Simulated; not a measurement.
## InB2 (built on the sites of a database entry of YAl2), mode at Γ of 512.4i cm⁻¹, pattern of space group no. 109: energy from the parent against largest atomic shift, fitted and tested on a withheld row

System: InB2 (built on the sites of a database entry of YAl2), mode at Γ of 512.4i cm⁻¹, pattern of space group no. 109, 2 In and 4 B in the cell. Cell as run: a = 4.662, b = 4.662, c = 4.662 Å, angles 60.0, 60.0, 60.0°, 6 atoms. From the study “What InB2 (built on the sites of a database entry of YAl2) distorts into”.

Method: DFT PBEsol, scalar-relativistic, plane waves, norm-conserving pseudopotentials. Settings shared by all rows: cutoff 1034.03 eV, Methfessel-Paxton occupations, smearing width 0.2 eV. Each path keeps the symmetry of its pattern, so a lower phase may lie along a pattern not tried. The starting cell was built on a prototype and not taken from a measurement, so the phase need not exist.

The table, with one value held back:

| largest atomic shift (Å) | energy from the parent (meV/atom) |
| --- | --- |
| 0 | 0 |
| 0.04 | -6 |
| 0.08 | ? |
| 0.14 | -64 |
| 0.22 | -142 |
| 0.32 | -223 |
| 0.45 | -72 |
| 0.6 | 1393 |

What energy from the parent should the row at largest atomic shift = 0.08 Å hold? Fit a suitable law to the other rows.

**Law.** Measured from the parent, where it is zero, the energy is expanded in even powers of the amplitude, as for a mode whose two signs are alike. In symbols, E = c2 u² + c4 u⁴ + c6 u⁶, with energy from the parent in meV/atom.

**Fit.** Least squares on 6 rows gives c2 = -3393.06, c4 = 8374.37 and c6 = 32774.6.

| largest atomic shift (Å) | computed | fit | computed − fit |
| --- | --- | --- | --- |
| 0.04 | -6 | -5.4 | -0.6 |
| 0.14 | -64 | -63.0 | -1.0 |
| 0.22 | -142 | -140.9 | -1.1 |
| 0.32 | -223 | -224.4 | 1.4 |
| 0.45 | -72 | -71.5 | -0.5 |
| 0.6 | 1393 | 1392.9 | 0.1 |

The quadratic term is negative, so the parent is unstable along this mode; the fit's minimum lies at u = 0.345 Å, 230 meV/atom down.

**Prediction.** At largest atomic shift = 0.08 Å the law predicts -21.4 meV/atom. The computed value is -22 meV/atom, within one unit of its last digit of the prediction. The row lies between fitted rows, so this is an interpolation. The miss is of the size of the rounding of the printed values.

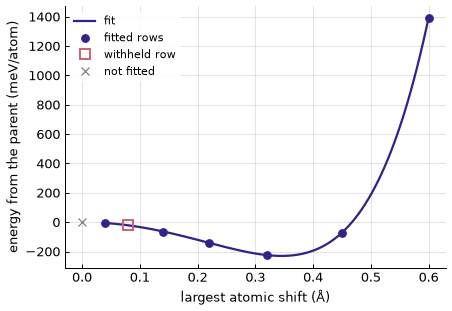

The rows, the fitted law and the withheld row.

Wall times in the study that this comes from, which may hold more runs than are used here (PBEsol, InB2, 6 atoms, cutoff 1034 eV), all on 8 threads of Intel Xeon Platinum 8488C (Sapphire Rapids), shared host:

| run | k-mesh | runs | wall time |
| --- | --- | --- | --- |
| SCF | 6×6×6 | 1 | 0.54 s |
| cell relaxation | 6×6×6 | 1 | 2.5 s |
| cell relaxation | 10×10×10 | 1 | 4.2 s |
| cell relaxation | 12×12×12 | 1 | 7.4 s |
| DFPT phonons | 12×12×12 | 1 | 65 s |
| SCF | 12×12×12 | 8 | 1.7 to 6.8 s each |

[Hosts, paths, dates, database ids (printed as entryN), source tags and the programs' standing remarks are cut or masked in the printed files.]
